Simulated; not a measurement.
# F₂H₂Si: what the fields show

The calculation's input:

```
crystal:
  periodic: [false, false, false]
  atoms:
    - { symbol: Si, position_ang: [0.0, 0.0, 0.0] }
    - { symbol: F, position_ang: [0.0, 0.0, 1.59] }
    - { symbol: F, position_ang: [1.4994, 0.0, -0.5295] }
    - { symbol: H, position_ang: [-0.6877, 1.1914, -0.4862] }
    - { symbol: H, position_ang: [-0.6877, -1.1914, -0.4862] }
basis:
  gaussian: { orbitals: def2-SVP }
hamiltonian:
  xc: pbe
relax:
  f_tol: 0.02
  max_steps: 40
output:
  orbitals: {}
```

Run with:

```sh
dft run input.yaml --threads 1 --pin off --max-ram 2048MiB --backend cpu --events-out ev --progress --plain --runs-dir out
```

The fields are those of the relaxed geometry.

Method: RKS PBE/def2-SVP.

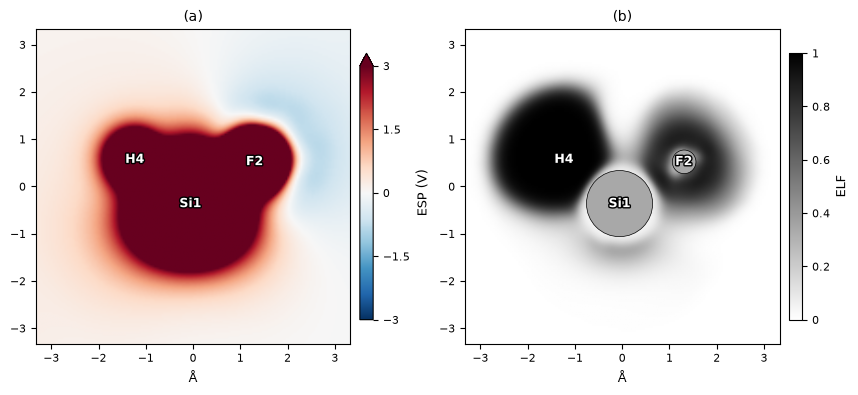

Figure 1. (a) electrostatic potential; (b) electron localisation function on the plane of atoms F2, Si1 and H4. Grey discs cover the atomic cores in the ELF map.

> What does the map show?

The plane passes through Si, F and H nuclei. Si–F (1.63 Å): the ELF peaks at about 0.90 in the valence shell of F, 0.6 Å from its nucleus, and is about 0.40 at the midpoint. Si–H (1.49 Å): the ELF climbs to about 1 towards the hydrogen, as it does in any bond to H. The ELF also peaks beside F2, away from the bonds: lone-pair regions. In this plane, outside the dense part of the molecule, the potential is most negative (−0.8 V) near F2 and F3.

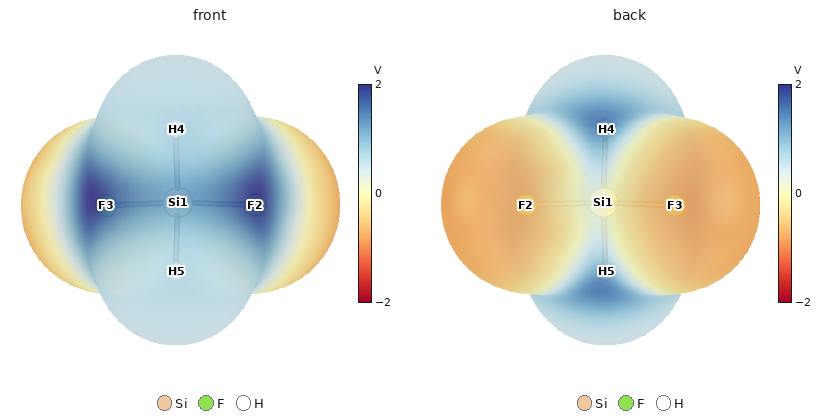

Figure 2. The electrostatic potential painted on the density surface at 0.002 e/bohr³, seen from the front and from behind; the colour scale runs from red (negative) to blue (positive).

> Where is the surface potential most negative and most positive?

The most negative region (about −0.8 V) lies over F2 and F3, the most positive (about +1.9 V) over Si1.

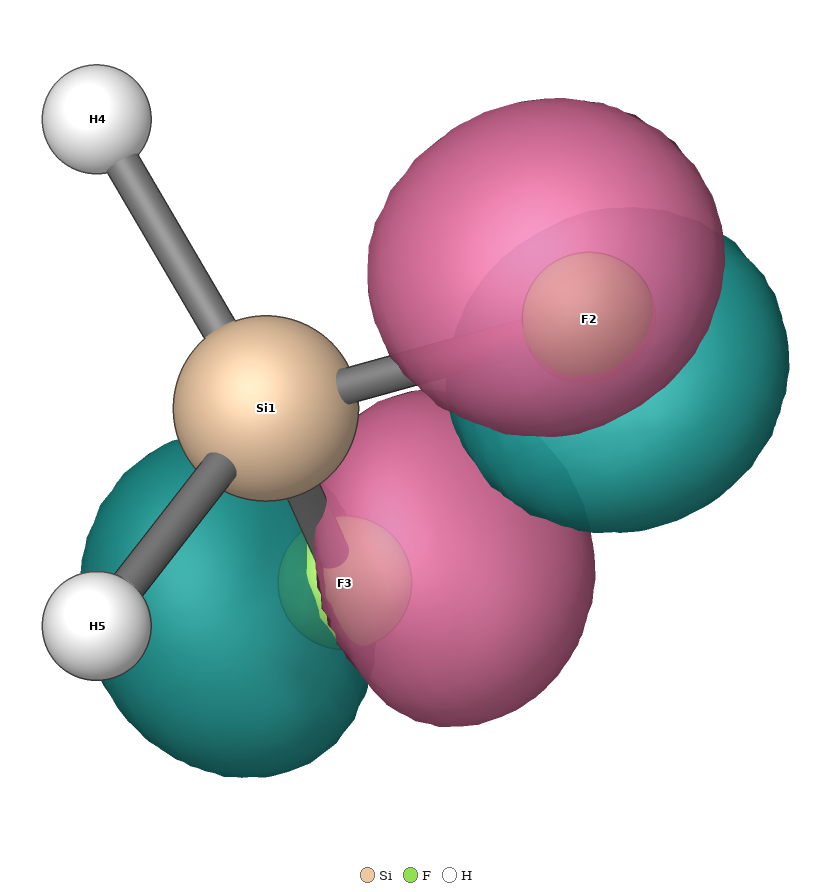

Figure 3. The HOMO−1 at ±0.15 Å⁻³ᐟ² (teal and pink are the two phases), seen at an oblique angle.

> Describe this orbital and give its energy.

By Hirshfeld shares it lies mainly on F2 (about 45 %) and F3 (about 45 %); largely a combination of lone pairs on F2 and F3. Its energy is −9.63 eV.

Time and hardware: the PBE/def2-SVP relaxation behind this (5 atoms in its input) took 5.3 s (wall time) on one thread of Arm Neoverse V1, with a peak memory of 0.1 GiB. The host was shared, and the program was a development build.
